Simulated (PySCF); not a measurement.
**Cl3H3LuN: density, localisation and related maps**

```xyz
8

Lu    0.0040   -0.0040    0.0040
Cl    1.1415    1.7846    1.1415
Cl   -1.7846   -1.1415    1.1415
Cl    1.1415   -1.1415   -1.7846
N    -1.3551    1.3551   -1.3551
H    -1.9640    1.9640   -0.8036
H    -0.8036    1.9640   -1.9640
H    -1.9640    0.8036   -1.9640
```

Computed with RKS PBE0, Lu def2-SVP with ECP28, Cl def2-SVP, N def2-SVP, H def2-SVP; non-relativistic Hamiltonian with scalar-relativistic core potentials where named; density fitting in PySCF 2.14.0.

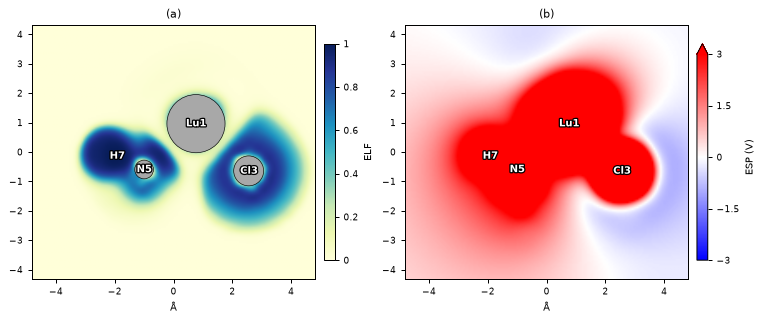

Figure 1. (a) electron localisation function; (b) molecular electrostatic potential on the plane of atoms Lu1, N5 and H7. Grey discs cover the atomic cores in the ELF map.

### What does the map show?

- The section cuts through Lu, Cl, N and H sites.
- Lu–N (2.35 Å): the ELF peaks at about 0.95 in the valence shell of N, 0.7 Å from its nucleus, and is about 0.20 at the midpoint.
- Lu–Cl (2.41 Å): the ELF peaks at about 0.85 in the valence shell of Cl, 0.8 Å from its nucleus, and is about 0.25 at the midpoint.
- N–H (1.02 Å): the ELF climbs to about 1 towards the hydrogen, as it does in any bond to H: a covalent bond by its length.
- In this plane, outside the dense part of the molecule, the potential is most negative (−0.9 V) near Cl3.

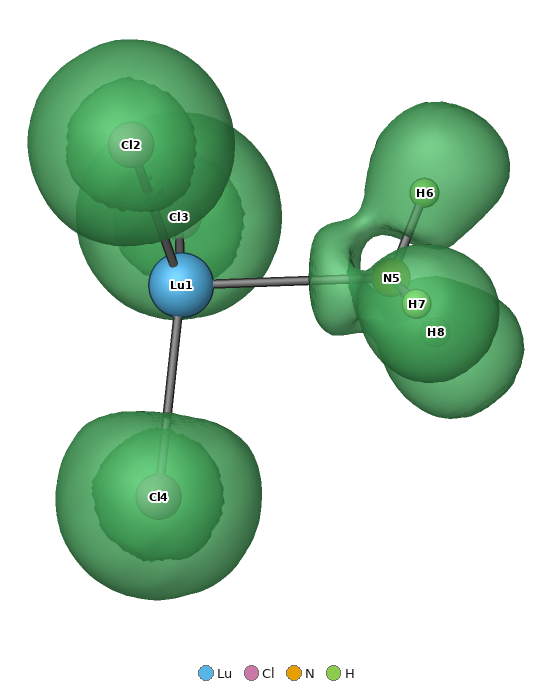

Figure 2. Isosurface of the ELF at 0.8 (green), seen at a tilt. Core shells and regions of very low density are left out.

### Identify the bonds, lone pairs and shells in this picture.

The surface consists of three regions wrapped around Cl (the valence shell of each) and one joined region spread over several atoms (H, N), in which their bonds and any lone pairs are merged.

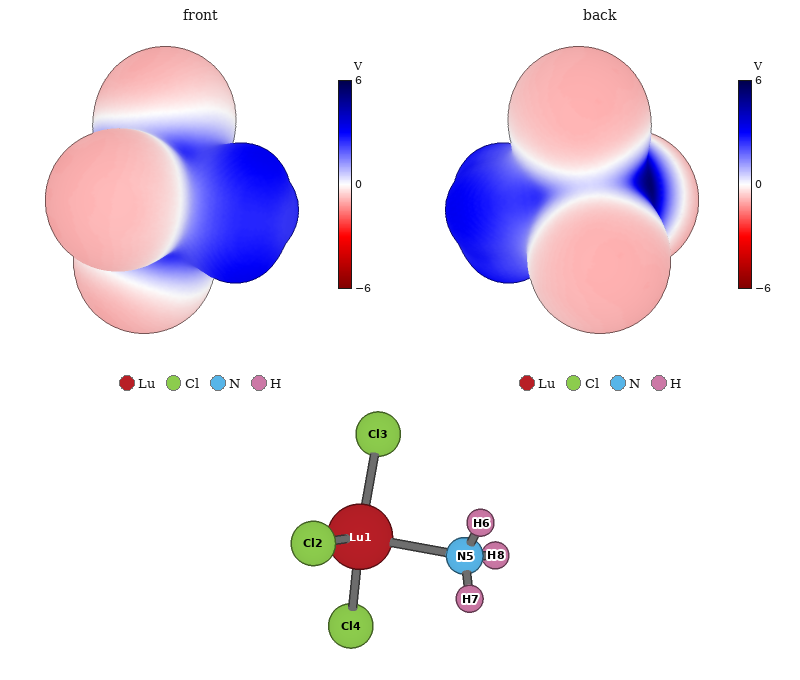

Figure 3. The molecular electrostatic potential painted on the density surface at 0.002 e/bohr³, seen from the front and from behind; the colour scale runs from red (negative) to blue (positive). The bare structure is drawn below in the same view.

### Which sites attract a positive test charge, and which a negative one?

A positive charge is drawn to the negative regions and a negative charge to the positive ones. The most negative region (about −1.0 V) lies over Cl2, Cl3 and Cl4, the most positive (about +4.9 V) over Lu1.

### How polar is the molecule by this calculation?

Its dipole moment is 5.93 D.

Run time: the PySCF run behind this (8 atoms in its input) took 31 s of wall time on 4 threads of Arm Neoverse V1. The host was shared with other jobs.
